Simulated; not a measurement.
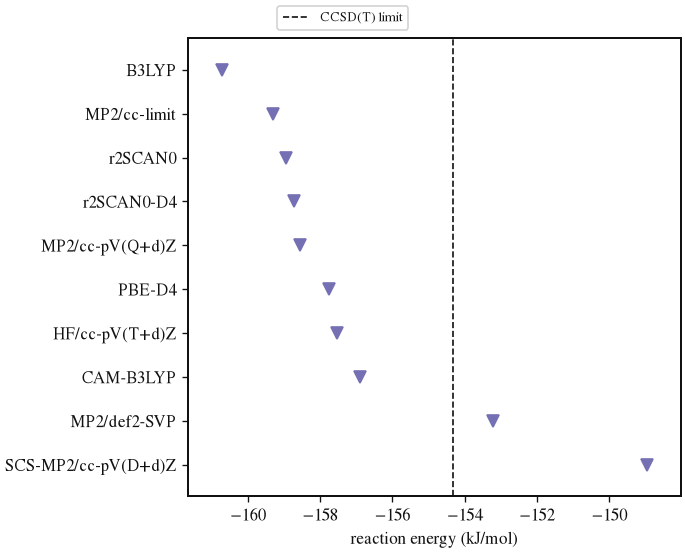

Electronic reaction energy of CH₃FSi (C[Si]F) [singlet] + HCl (Cl) → SiClF (F[Si]Cl) [singlet] + CH₄ (C) (SMILES in brackets) at several levels (functionals in def2-TZVPP unless a basis is named), isolated molecules at PBE0-D4 triple-zeta geometries, minima by their frequencies, no zero-point or thermal terms. The line is frozen-core CCSD(T) at the basis limit (scheme: direct). No dispersion term is added to B3LYP, r2SCAN0 and CAM-B3LYP. The distance of MP2/cc-pV(Q+d)Z, MP2/def2-SVP and SCS-MP2/cc-pV(D+d)Z to the limit includes basis error.

### What range do the values span, the line included?

From −160.7 kJ/mol (B3LYP) to −149.0 kJ/mol (SCS-MP2/cc-pV(D+d)Z).

### Which level comes closest to the line (CCSD(T) limit), and which misses most?

Closest MP2/def2-SVP (−153.2 kJ/mol), against −154.3 kJ/mol; farthest B3LYP (−160.7 kJ/mol).
